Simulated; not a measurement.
## Cl on Ti(0001): change of the work function

Aim: the work function of Ti(0001) at several coverages of Cl (fcc site), and the dipole that each adsorbate carries.

Program: an electronic-structure code. Level of theory: plane-wave DFT, PBE, built-in PAW (set soft_1); PAW set soft_1. Results are calculated unless marked as measured.

### 1. Starting point

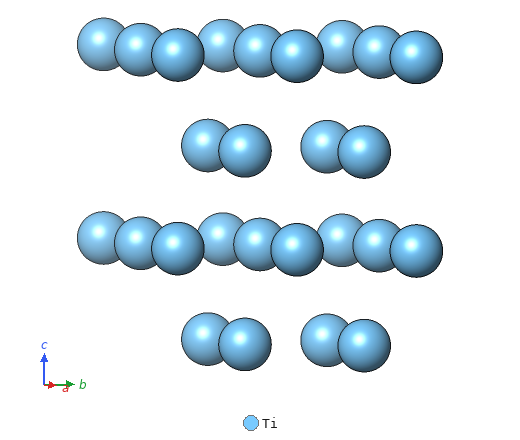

The cell as given, from the side, with the c axis up (titanium blue). 2×2×1 cells are drawn. Some periodic images of atoms are drawn too.

The cell holds 4 atoms: 4 Ti. Cell: a = 2.950 Å, b = 2.950 Å, c = 25.027 Å, α = 90.0°, β = 90.0°, γ = 60.0°. Vacuum lies along c.

### 2. The clean slab

The bare slab comes first, as the zero from which every change is counted. The two lowest layers are held at bulk places and the upper ones relax. The dipole correction removes the false field that a one-sided slab makes across the periodic vacuum, so each face gets a flat vacuum level of its own.

input.yaml reads:

```yaml
crystal:
  lattice:
    - [2.95, 0.0, 0.0]
    - [1.475, 2.5547749412, 0.0]
    - [0.0, 0.0, 25.0269]
  atoms:
    - { symbol: Ti, position: [0.6666666667, 0.6666666667, 0.3596130564] }
    - { symbol: Ti, position: [0.0, 0.0, 0.4532043521] }
    - { symbol: Ti, position: [0.6666666667, 0.6666666667, 0.5467956479] }
    - { symbol: Ti, position: [0.0, 0.0, 0.6403869436] }
kpoints:
  mp_grid: { grid: [12, 12, 1] }
hamiltonian:
  xc: pbe
  pseudopotentials: { kind: paw, paw: { folder: soft_1 } }
scf:
  occupations: { method: fermi_dirac, width: 0.1 }
  convergence: { dr2_threshold: 1.0e-08 }
efield:
  axis: 3
  dipole_correction: true
  ramp_position: 0.97
  ramp_width: 0.06
relax:
  f_tol: 0.02
  max_steps: 60
  constraints: [{ sites: [0, 1] }]
output:
  write_potential: true
  write_density: true
  volumetric_format: npy
```

Run with:

```bash
$ dft run input.yaml --threads 4 --pin off --max-ram 16384MiB --backend cpu --events-out ev --progress --plain --runs-dir out
```

Numbers of over 12 decimals in the logs are rounded to 6 here.

The log of the run:

```text
Engine: dft, aarch64-unknown-linux-gnu
Pseudopotentials: kind: paw
Pseudopotential: Ti, paw, valence charge 12, recommended cutoff 420 eV (normal), soft_1/Ti.paw
Functional definition: PBE
  parameter kappa = 0.804
  parameter beta = 0.066725
  exchange = pbe_x(kappa = kappa, mu = beta*pi^2/3)
  correlation = pbe_c(beta = beta)
Crystal: 4 atoms, lattice volume = 188.617 Å³
Basis set: ecut = 420 eV, 3611 PW (Γ), exchange–correlation on 40×40×360 points (8 copies of the dense FFT grid, shifted against one another)
Bands: 29, of which v1, the nominal top of the filled ones, is band 24 counted from 1 (23 counted from 0)
Symmetry: 6 space group operations
k-points: 19 of 144 (time reversal used)
Non-local potential: Ti, projectors of the file, l = 0: 3, l = 1: 2, l = 2: 3, l = 3: 1
PAW form: soft (Blöchl's): semilocal exchange-correlation on the pseudo side does not see the compensation charge
PAW one-centre angular grid: Ti, 590 points (default); XC on 64 Gauss nodes
Initial density: superposition of atomic densities (neutral atoms: chi_scale 0, normalization atom)
Initial wavefunctions: pseudopotential atomic-orbital guess
Functional: x = pbe(κ = 0.804, μ = 0.219515), c = pbe(β = 0.066725)
SCF iter   1: F=—  HF=-10000.227959 eV  |F-HF|=—  |Δ(HF+E_count)|=         —  Δρ=5.77e-2  dr2=7.56e1  ethr=3.10e-3  p=0.000 e·Å  D=1.73e-14 V/Å  ΔV_dip=-0.00 eV  dr2_dipole=2.93e-9  V_vac-E_F(+/−)=7.80/7.80 eV  ⟨swp⟩=9.5  Hψ=2740  notcnv=0
efield: sawtooth ramp at fractional position 0.9700 (set: `efield.ramp_position`, or a place that a band, a saddle search or an elastic batch's reference lends), width 0.0600; the density the first Hamiltonian is built on has a dipole p = 0.000 e·Å; the dipole correction subtracts the counter field D = 1.73e-14 V/Å, which shifts the + side's vacuum level by -0.00 eV against the − side's; the planar-averaged density in the ramp window peaks in size at 1.4e-6 e/Å³
preconditioner: auto → LDOS  [metal: Δε(μ)=0.014 eV  Ē_g=2.624 eV  σ=0.100 eV  W_gap=0.04  n_scr=16 (ndim 8)  ℏωp=10.8 eV  f_vac=0.537  D(μ)=6.50/eV (n_scr^D=36)  β→1.0]
SCF iter   2: F=—  HF=-9998.497188 eV  |F-HF|=—  |Δ(HF+E_count)|=    1.73e0  Δρ=4.13e-2  dr2=4.34e1  ethr=3.10e-3  p=-0.002 e·Å  D=-1.55e-3 V/Å  ΔV_dip=0.04 eV  dr2_dipole=1.32e-3  V_vac-E_F(+/−)=2.66/2.62 eV  ⟨swp⟩=5.8  Hψ=4154  notcnv=0
automatic band count: the SCF goes on with 34 bands, as 29 were too few: the levels above may hold too much charge
SCF iter   3: F=—  HF=-9996.865249 eV  |F-HF|=—  |Δ(HF+E_count)|=    1.63e0  Δρ=6.81e-3  dr2=7.61e-1  ethr=3.10e-3  p=0.001 e·Å  D=6.91e-4 V/Å  ΔV_dip=-0.02 eV  dr2_dipole=1.49e-4  V_vac-E_F(+/−)=5.13/5.15 eV  ⟨swp⟩=4.1  Hψ=1615  notcnv=0
SCF iter   4: F=—  HF=-9996.825869 eV  |F-HF|=—  |Δ(HF+E_count)|=   3.94e-2  Δρ=3.71e-3  dr2=6.74e-2  ethr=1.59e-3  p=0.000 e·Å  D=1.51e-4 V/Å  ΔV_dip=-0.00 eV  dr2_dipole=2.51e-4  V_vac-E_F(+/−)=4.67/4.68 eV  ⟨swp⟩=1.9  Hψ=812  notcnv=0
SCF iter   5: F=—  HF=-9996.827558 eV  |F-HF|=—  |Δ(HF+E_count)|=   1.69e-3  Δρ=2.10e-3  dr2=8.40e-3  ethr=1.40e-4  p=0.000 e·Å  D=1.64e-4 V/Å  ΔV_dip=-0.00 eV  dr2_dipole=1.26e-5  V_vac-E_F(+/−)=4.56/4.57 eV  ⟨swp⟩=2.1  Hψ=983  notcnv=0
SCF iter   6: F=—  HF=-9996.826494 eV  |F-HF|=—  |Δ(HF+E_count)|=   1.06e-3  Δρ=4.65e-4  dr2=2.03e-3  ethr=1.75e-5  p=0.000 e·Å  D=5.06e-5 V/Å  ΔV_dip=-0.00 eV  dr2_dipole=3.36e-5  V_vac-E_F(+/−)=4.49/4.50 eV  ⟨swp⟩=2.9  Hψ=1256  notcnv=0
SCF iter   7: F=—  HF=-9996.826649 eV  |F-HF|=—  |Δ(HF+E_count)|=   1.55e-4  Δρ=2.32e-4  dr2=2.08e-4  ethr=4.22e-6  p=0.000 e·Å  D=5.89e-6 V/Å  ΔV_dip=-0.00 eV  dr2_dipole=8.81e-6  V_vac-E_F(+/−)=4.44/4.44 eV  ⟨swp⟩=1.9  Hψ=688  notcnv=0
SCF iter   8: F=—  HF=-9996.826641 eV  |F-HF|=—  |Δ(HF+E_count)|=   7.94e-6  Δρ=1.18e-4  dr2=9.36e-5  ethr=4.34e-7  p=-0.000 e·Å  D=-7.96e-6 V/Å  ΔV_dip=0.00 eV  dr2_dipole=1.62e-6  V_vac-E_F(+/−)=4.42/4.42 eV  ⟨swp⟩=2.2  Hψ=922  notcnv=0
SCF iter   9: F=—  HF=-9996.826691 eV  |F-HF|=—  |Δ(HF+E_count)|=   4.93e-5  Δρ=3.58e-5  dr2=1.10e-5  ethr=1.95e-7  p=-0.000 e·Å  D=-5.27e-6 V/Å  ΔV_dip=0.00 eV  dr2_dipole=2.45e-7  V_vac-E_F(+/−)=4.42/4.42 eV  ⟨swp⟩=1.6  Hψ=674  notcnv=0
SCF iter  10: F=—  HF=-9996.826690 eV  |F-HF|=—  |Δ(HF+E_count)|=   9.12e-7  Δρ=9.07e-6  dr2=2.30e-7  ethr=2.29e-8  p=-0.000 e·Å  D=-1.70e-6 V/Å  ΔV_dip=0.00 eV  dr2_dipole=7.98e-9  V_vac-E_F(+/−)=4.41/4.41 eV  ⟨swp⟩=1.9  Hψ=721  notcnv=0
SCF iter  11: F=—  HF=-9996.826719 eV  |F-HF|=—  |Δ(HF+E_count)|=   2.91e-5  Δρ=3.27e-6  dr2=2.30e-8  ethr=4.79e-10  p=-0.000 e·Å  D=-9.16e-7 V/Å  ΔV_dip=0.00 eV  dr2_dipole=2.44e-13  V_vac-E_F(+/−)=4.41/4.41 eV  ⟨swp⟩=3.4  Hψ=1252  notcnv=0
SCF iter  12: F=-9996.826719 eV  HF=-9996.826719 eV  |F-HF|=9.71e-9  |Δ(HF+E_count)|=   1.43e-8  Δρ=1.17e-6  dr2=2.75e-9  ethr=2.08e-11  p=0.000 e·Å  D=9.97e-8 V/Å  ΔV_dip=-0.00 eV  dr2_dipole=3.30e-11  V_vac-E_F(+/−)=4.41/4.41 eV  ⟨swp⟩=9.2  Hψ=3760  notcnv=0
SCF 1 converged in 12 iterations: F = -9996.826719 eV  dr2 = 2.75e-9
  greatest PAW one-centre occupation: 0.999 electrons in one spin orbital (limit 2), on the Ti atom at site 1 (counted from 0), in its partial waves of l = 0
relax step   1: F+E_penalty+E_count = -9996.82671899 eV  Δ(F+E_penalty+E_count) = +0.000e0 eV  max|allowed force component| = 6.136e-1 eV/Å  Δτ_max = 0.0000 Å  (12 SCF iters, accepted)
Bands: 34, of which v1, the nominal top of the filled ones, is band 24 counted from 1 (23 counted from 0)
Initial density: handed on by an earlier stage of this run
Initial wavefunctions: those handed on with the density
SCF iter   1: F=—  HF=-9997.025416 eV  |F-HF|=—  |Δ(HF+E_count)|=         —  Δρ=1.57e-2  dr2=3.17e0  ethr=3.10e-3  p=-0.000 e·Å  D=-4.16e-7 V/Å  ΔV_dip=0.00 eV  dr2_dipole=1.49e-1  V_vac-E_F(+/−)=4.45/4.45 eV  ⟨swp⟩=4.9  Hψ=1957  notcnv=0
efield: sawtooth ramp at fractional position 0.9700 (set: `efield.ramp_position`, or a place that a band, a saddle search or an elastic batch's reference lends), width 0.0600; the density the first Hamiltonian is built on has a dipole p = -0.000 e·Å; the dipole correction subtracts the counter field D = -4.16e-7 V/Å, which shifts the + side's vacuum level by +0.00 eV against the − side's; the planar-averaged density in the ramp window peaks in size at 3.9e-6 e/Å³
preconditioner: auto → LDOS  [metal: Δε(μ)=0.008 eV  Ē_g=2.864 eV  σ=0.100 eV  W_gap=0.02  n_scr=16 (ndim 8)  ℏωp=10.8 eV  f_vac=0.560  D(μ)=7.31/eV (n_scr^D=62)  β→1.0]
[...]
SCF iter   7: F=—  HF=-9996.866013 eV  |F-HF|=—  |Δ(HF+E_count)|=   2.64e-5  Δρ=3.78e-5  dr2=4.56e-6  ethr=1.29e-7  p=0.005 e·Å  D=4.58e-3 V/Å  ΔV_dip=-0.11 eV  dr2_dipole=1.08e-6  V_vac-E_F(+/−)=4.32/4.43 eV  ⟨swp⟩=2.0  Hψ=789  notcnv=0
SCF iter   8: F=—  HF=-9996.866037 eV  |F-HF|=—  |Δ(HF+E_count)|=   2.42e-5  Δρ=1.42e-5  dr2=1.60e-6  ethr=9.50e-9  p=0.005 e·Å  D=4.32e-3 V/Å  ΔV_dip=-0.11 eV  dr2_dipole=3.06e-7  V_vac-E_F(+/−)=4.32/4.43 eV  ⟨swp⟩=2.4  Hψ=961  notcnv=0
SCF iter   9: F=—  HF=-9996.866037 eV  |F-HF|=—  |Δ(HF+E_count)|=   1.96e-7  Δρ=5.13e-6  dr2=7.14e-8  ethr=3.33e-9  p=0.004 e·Å  D=4.27e-3 V/Å  ΔV_dip=-0.11 eV  dr2_dipole=1.48e-10  V_vac-E_F(+/−)=4.32/4.43 eV  ⟨swp⟩=2.1  Hψ=784  notcnv=0
SCF iter  10: F=—  HF=-9996.866037 eV  |F-HF|=—  |Δ(HF+E_count)|=   4.67e-8  Δρ=1.65e-6  dr2=1.65e-8  ethr=2.08e-11  p=0.004 e·Å  D=4.26e-3 V/Å  ΔV_dip=-0.11 eV  dr2_dipole=9.79e-10  V_vac-E_F(+/−)=4.32/4.43 eV  ⟨swp⟩=10.0  Hψ=4023  notcnv=0
SCF iter  11: F=-9996.866037 eV  HF=-9996.866037 eV  |F-HF|=7.31e-10  |Δ(HF+E_count)|=   7.84e-9  Δρ=6.25e-7  dr2=1.26e-9  ethr=2.08e-11  p=0.004 e·Å  D=4.26e-3 V/Å  ΔV_dip=-0.11 eV  dr2_dipole=1.43e-10  V_vac-E_F(+/−)=4.32/4.43 eV  ⟨swp⟩=8.6  Hψ=3388  notcnv=0
SCF 2 converged in 11 iterations: F = -9996.866037 eV  dr2 = 1.26e-9
relax step   2: F+E_penalty+E_count = -9996.86603743 eV  Δ(F+E_penalty+E_count) = -3.932e-2 eV  max|allowed force component| = 4.335e-1 eV/Å  Δτ_max = 0.1966 Å  (11 SCF iters, accepted)
iter 1 solved again at ethr=1.58e-3 eV; its pass at ethr=3.10e-3 eV (dr2=7.57e-1 eV) is discarded
SCF iter   1: F=—  HF=-9996.915269 eV  |F-HF|=—  |Δ(HF+E_count)|=         —  Δρ=7.75e-3  dr2=8.65e-1  ethr=1.58e-3  p=0.004 e·Å  D=4.26e-3 V/Å  ΔV_dip=-0.11 eV  dr2_dipole=3.94e-2  V_vac-E_F(+/−)=4.31/4.42 eV  ⟨swp⟩=1.0  Hψ=2222  notcnv=0
efield: sawtooth ramp at fractional position 0.9700 (set: `efield.ramp_position`, or a place that a band, a saddle search or an elastic batch's reference lends), width 0.0600; the density the first Hamiltonian is built on has a dipole p = 0.004 e·Å; the dipole correction subtracts the counter field D = 4.26e-3 V/Å, which shifts the + side's vacuum level by -0.11 eV against the − side's; the planar-averaged density in the ramp window peaks in size at 3.3e-6 e/Å³
preconditioner: auto → LDOS  [metal: Δε(μ)=0.012 eV  Ē_g=2.792 eV  σ=0.100 eV  W_gap=0.03  n_scr=16 (ndim 8)  ℏωp=10.8 eV  f_vac=0.555  D(μ)=7.84/eV (n_scr^D=74)  β→1.0]
SCF iter   2: F=—  HF=-9996.887519 eV  |F-HF|=—  |Δ(HF+E_count)|=   2.77e-2  Δρ=3.85e-3  dr2=1.30e-1  ethr=1.58e-3  p=-0.001 e·Å  D=-1.06e-3 V/Å  ΔV_dip=0.03 eV  dr2_dipole=2.36e-4  V_vac-E_F(+/−)=4.46/4.44 eV  ⟨swp⟩=2.1  Hψ=803  notcnv=0
SCF iter   3: F=—  HF=-9996.883355 eV  |F-HF|=—  |Δ(HF+E_count)|=   4.16e-3  Δρ=1.02e-3  dr2=7.67e-3  ethr=2.70e-4  p=0.001 e·Å  D=1.34e-3 V/Å  ΔV_dip=-0.03 eV  dr2_dipole=2.61e-4  V_vac-E_F(+/−)=4.39/4.43 eV  ⟨swp⟩=2.0  Hψ=876  notcnv=0
SCF iter   4: F=—  HF=-9996.882810 eV  |F-HF|=—  |Δ(HF+E_count)|=   5.45e-4  Δρ=2.16e-4  dr2=1.82e-4  ethr=1.60e-5  p=0.001 e·Å  D=1.36e-3 V/Å  ΔV_dip=-0.03 eV  dr2_dipole=4.10e-5  V_vac-E_F(+/−)=4.39/4.43 eV  ⟨swp⟩=2.0  Hψ=781  notcnv=0
SCF iter   5: F=—  HF=-9996.882832 eV  |F-HF|=—  |Δ(HF+E_count)|=   2.18e-5  Δρ=8.50e-5  dr2=4.05e-5  ethr=3.80e-7  p=0.002 e·Å  D=1.57e-3 V/Å  ΔV_dip=-0.04 eV  dr2_dipole=6.25e-6  V_vac-E_F(+/−)=4.39/4.43 eV  ⟨swp⟩=2.1  Hψ=874  notcnv=0
SCF iter   6: F=—  HF=-9996.882867 eV  |F-HF|=—  |Δ(HF+E_count)|=   3.47e-5  Δρ=3.27e-5  dr2=6.63e-6  ethr=8.45e-8  p=0.002 e·Å  D=1.76e-3 V/Å  ΔV_dip=-0.04 eV  dr2_dipole=1.45e-7  V_vac-E_F(+/−)=4.38/4.42 eV  ⟨swp⟩=2.1  Hψ=818  notcnv=0
SCF iter   7: F=—  HF=-9996.882901 eV  |F-HF|=—  |Δ(HF+E_count)|=   3.45e-5  Δρ=1.42e-5  dr2=1.09e-6  ethr=1.38e-8  p=0.002 e·Å  D=1.89e-3 V/Å  ΔV_dip=-0.05 eV  dr2_dipole=1.47e-7  V_vac-E_F(+/−)=4.38/4.42 eV  ⟨swp⟩=2.1  Hψ=850  notcnv=0
SCF iter   8: F=—  HF=-9996.882901 eV  |F-HF|=—  |Δ(HF+E_count)|=   1.72e-7  Δρ=5.88e-6  dr2=2.71e-7  ethr=2.26e-9  p=0.002 e·Å  D=1.96e-3 V/Å  ΔV_dip=-0.05 eV  dr2_dipole=1.60e-8  V_vac-E_F(+/−)=4.37/4.42 eV  ⟨swp⟩=2.2  Hψ=896  notcnv=0
SCF iter   9: F=-9996.882901 eV  HF=-9996.882901 eV  |F-HF|=7.76e-9  |Δ(HF+E_count)|=   1.82e-8  Δρ=1.68e-6  dr2=8.01e-9  ethr=2.08e-11  p=0.002 e·Å  D=2.00e-3 V/Å  ΔV_dip=-0.05 eV  dr2_dipole=8.86e-12  V_vac-E_F(+/−)=4.37/4.42 eV  ⟨swp⟩=8.4  Hψ=4577  notcnv=0
SCF 3 converged in 9 iterations: F = -9996.882901 eV  dr2 = 8.01e-9
relax step   3: F+E_penalty+E_count = -9996.88290145 eV  Δ(F+E_penalty+E_count) = -1.686e-2 eV  max|allowed force component| = 1.166e-2 eV/Å  Δτ_max = 0.0905 Å  (9 SCF iters, accepted)
NSCF: frozen V_eff on 19 k-points
the band table was solved once a step of the walk had ended and its energy, with any forces and stress, was formed, with the checks that follow a solve (2989 applications of the Hamiltonian). They found nothing against the state; the energy, forces and stress were not computed again (output.eigenvalues in the input reference)
WARN: The output density's exchange-correlation potential varies sharply where the density is thin. Do not read a vacuum level from v_tot or v_xc, or from such a field of the output density. On a cell that repeats whose density bears no net charge and no dipole along the vacuum's axis use v_es (v_loc + v_h of the components); under efield.dipole_correction with no amplitude use v_es + v_field, which holds any externa [...]
SCF converged after 9 iterations
Free energy (F): -9996.882901 eV
Harris-Foulkes:  -9996.882901 eV  (|F-HF|=7.76e-9)
Internal energy: -9996.629962 eV  (E = F + TS)
E sigma→0 (E₀):  -9996.756432 eV
Entropy (-TS):   -0.252939 eV (-63.235 meV/atom)
Fermi energy:    2.256908 eV
Dipole field:    D = 0.002001 V/Å  (p = 0.002085 e·Å, saw-weighted, corrected)
Work function:   Φ+ = 4.3737 eV   Φ− = 4.4238 eV
Levels:          The Fermi level and band energies are counted from a zero that moves with the ramp; work functions are not
--- Per-component energies (eV) ---
  E_band       = -1162.329231
  E_kinetic    = 1121.697169
  E_local      = -50414.511054  (includes V_loc(G=0)·N_el)
  E_nonlocal   = 242.662554
  E_hartree    = 24580.925747
  E_xc         = -461.869374
  E_vxc        = -578.038291  (∫ρ·V_xc dr)
  E_paw        = -4168.869058  (= ΣΔE_a)
  E_vpaw       = -695.979711  (= ΣTr[D̂ρ^β])
  E_aug_tail   = -0.000322  (compensation charges beyond the density's cutoff)
  E_efield     = 0.000002  (sawtooth field / dipole correction)
  E_vefield    = 0.000924  (∫n·V_field dr)
  E_ewald      = 19103.334373
  E_smearing   = -0.252939  (= −TS)
  E_closure    = -0.000000  (closes the sum)
  Σ components = -9996.882901   (vs F -9996.882901, Δ=0.00e0)
--- Forces (eV/Å), atoms counted from 1 ---
  atom   1  Ti     0.00000000     0.00000000     0.60815861
  atom   2  Ti    -0.00000000    -0.00000000    -0.58781139
  atom   3  Ti     0.00000000     0.00000000    -0.00861755
  atom   4  Ti    -0.00000000    -0.00000000    -0.01166249
  max |Σ_I F_I| component: 6.72e-5 eV/Å
--- Band table (eV; the first three rows and the last of 19) ---
  k-point 0: bands = [... 20 lower, 2.0178, 2.2483, 2.6827, 2.7609, 2.9021, 2.9021, 2.9751, 2.9751, ... 6 higher]
  k-point 1: bands = [... 20 lower, 1.9561, 2.2162, 2.5065, 2.6113, 2.8117, 2.9036, 3.0063, 3.0561, ... 6 higher]
  k-point 2: bands = [... 20 lower, 1.7152, 1.9865, 2.1180, 2.4241, 2.5283, 2.6941, 2.9689, 3.2036, ... 6 higher]
  k-point 18: bands = [... 20 lower, 1.0938, 1.4749, 1.5589, 2.2050, 2.2130, 2.3467, 2.3840, 2.5373, ... 6 higher]
--- Relaxed structure (3 steps of the walk, 3 accepted, 0 SCFs on fresh bases) ---
  F+E_penalty+E_count = -9996.88290145 eV   max|allowed force component| = 1.166e-2 eV/Å
  atoms:
    - { symbol: Ti, position: [0.666667, 0.666667, 0.3596130564] }
    - { symbol: Ti, position: [0.0, 0.0, 0.4532043521] }
    - { symbol: Ti, position: [0.666667, 0.666667, 0.549504] }
    - { symbol: Ti, position: [0, 0, 0.636147] }
```

It took 11 s on 4 threads of Arm Neoverse V1, shared host; peak memory 0.51 GiB.

The steps of the relaxation:

```
step  energy less that of the first step (eV)  largest force component (eV/Å)
   1                                   0.0000                          0.6136
   2                                  -0.0393                          0.4335
   3                                  -0.0562                          0.0117
```

The run keeps the 6 symmetry operations that it works with, so distortions that break them were not tested.

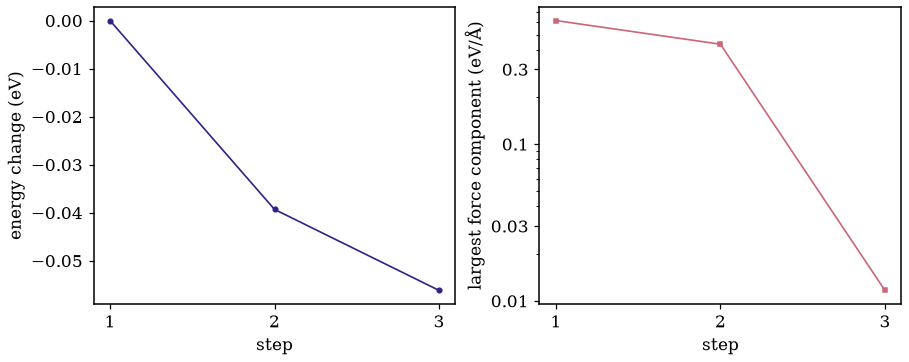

Energy and largest force along the relaxation.

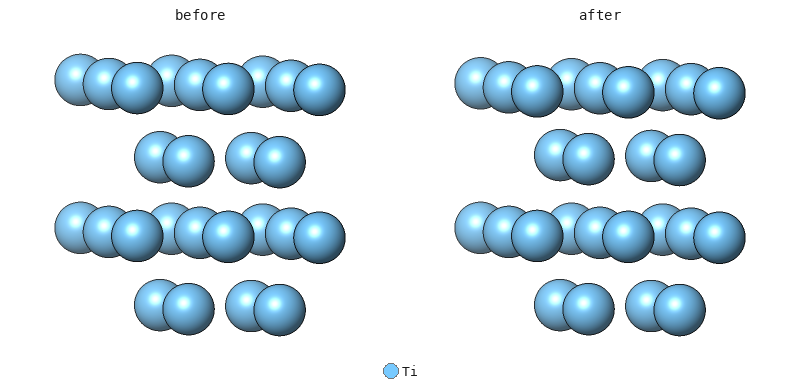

Before and after, at one scale.

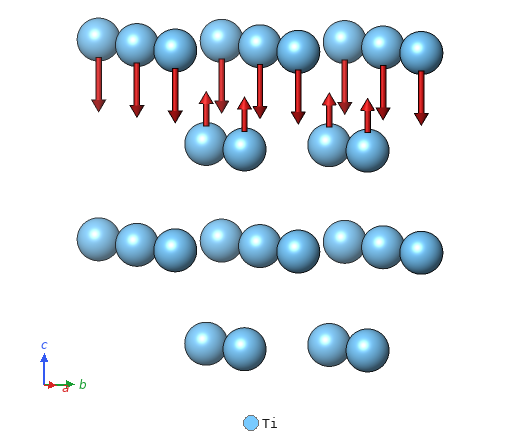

Displacements in the relaxation, exaggerated; the longest in the cell stands for 0.11 Å. 2×2×1 cells are drawn. Some periodic images of atoms are drawn too.

The atoms that moved most (Å):

```
atom     dx     dy      dz  length
 Ti4  0.000  0.000  -0.106   0.106
 Ti3  0.000  0.000   0.068   0.068
```

The relaxed structure:

```xyz
4
Lattice="2.9500 0.0000 0.0000 1.4750 2.5548 0.0000 0.0000 0.0000 25.0269" Properties=species:S:1:pos:R:3
Ti    2.9500    1.7032    9.0000
Ti    0.0000    0.0000   11.3423
Ti    2.9500    1.7032   13.7524
Ti    0.0000    0.0000   15.9208
```

This step gave:

| Property | Result |
| --- | --- |
| energy at zero smearing | -9996.7564 eV |
| work function, upper face | 4.374 eV |
| work function, lower face | 4.424 eV |
| dipole along the normal | 0.002085 e·Å |
| step between the vacuum levels | -0.05007 eV |

Running mean over 2.342 Å of the planar mean; the ramp of the sawtooth is left out. The electron's electrostatic potential energy less the Fermi level by z:

```
z (Å)  electron's electrostatic potential energy less the Fermi level (eV)
    4                                                                 4.42
    6                                                                 4.24
    8                                                                -3.56
   10                                                                -7.27
   12                                                                -7.03
   14                                                                -7.63
   16                                                                -7.48
   18                                                                 3.07
   20                                                                 4.36
```

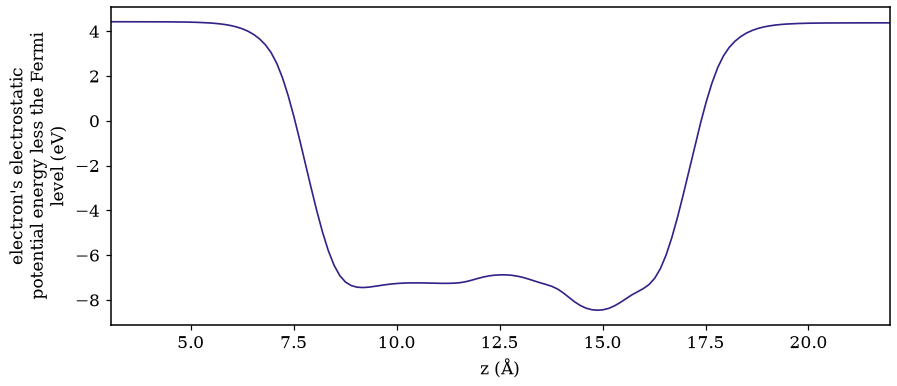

Electron's electrostatic potential energy less the Fermi level against z.

The relaxation took 3 steps and lowered the energy by 0.056 eV; the largest force on the free atoms ends at 0.012 eV/Å.

The work function of the upper face is 4.37 eV.

(Continued in part 2 of 4.)

[Logs are printed without paths, hosts, clocks, repeated set-up lines and the standing remarks that a program may print on its own settings, such as how far it seeks lower states.]

[Hosts, paths, dates, database ids (printed as entryN), source tags and the programs' standing remarks are cut or masked in the printed files.]

[Maps of the electrostatic potential energy from the program leave out the sawtooth potential of an applied field or a dipole correction, so their vacuum need not be flat; planar profiles and work functions include it.]
